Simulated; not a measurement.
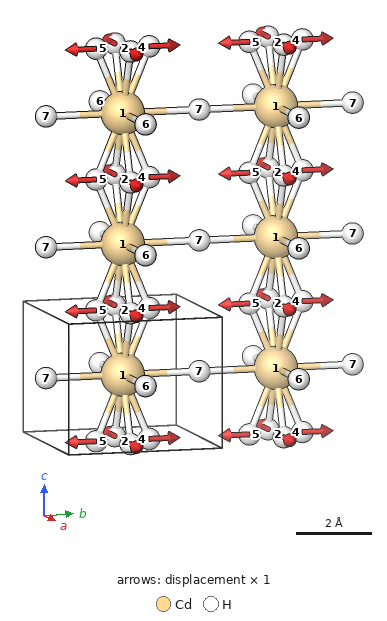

This is a relaxation of solid CdH6 (a generated structure, set up in P4/mmm) (coarse preliminary run). The starting structure is drawn; red arrows show the displacements (the part carried along by the change of the cell is left out), at their true length.

The picture is a ball-and-stick view of the cell of the calculation, repeated 1 × 2 × 3 with one cell outlined, seen slightly off an axis.

All numbers below come from DFT PBE, scalar-relativistic, plane waves, PAW. Set-up: plane-wave cutoff 420 eV; k-point mesh 4 × 4 × 6; occupations gaussian; smearing width 0.1 eV; no spin polarisation; cell and atoms relaxed; force threshold 0.04 eV/Å; at most 70 steps.

Which element moves most?

Answer. Hydrogen: up to 0.89 Å, against 0.00 Å for cadmium.

What happened in the run?

Answer. The energy falls by 8.096 eV per cell of the calculation in 28 accepted moves (33 points after the start). The largest force component goes from 3.3 to 0.0044 eV/Å. The pressure goes from 14.68 to 0.03 GPa. The line search rejected the trial step at point 9 of the run, counted from 0. At 4 points the geometry stayed and the basis and grid were re-selected for the new cell (energy shift of 0.256 eV per cell of the calculation at most each time). The largest moves relative to the cell, 0.89 Å, are those of H atoms. Cd stays in place. The drawn cell changes as follows: a = b 4.274 → 3.849 Å (−9.9 %), c 3.537 → 7.169 Å (+102.7 %); the volume changes by +64.4 %. Some distances before and after: H–H 2.798 → 0.748 Å, Cd–H 1.916 → 3.906 Å, Cd–H 2.137 → 1.925 Å. New near contacts form: H–H (2.80 → 0.75 Å). Near contacts open: Cd–H (1.92 → 3.91 Å). The space group stays P4/mmm (No. 123). The run took 52 s on 1 thread of Intel(R) Xeon(R) Platinum 8488C (Sapphire Rapids), with other jobs on the host, peak memory 0.42 GiB.
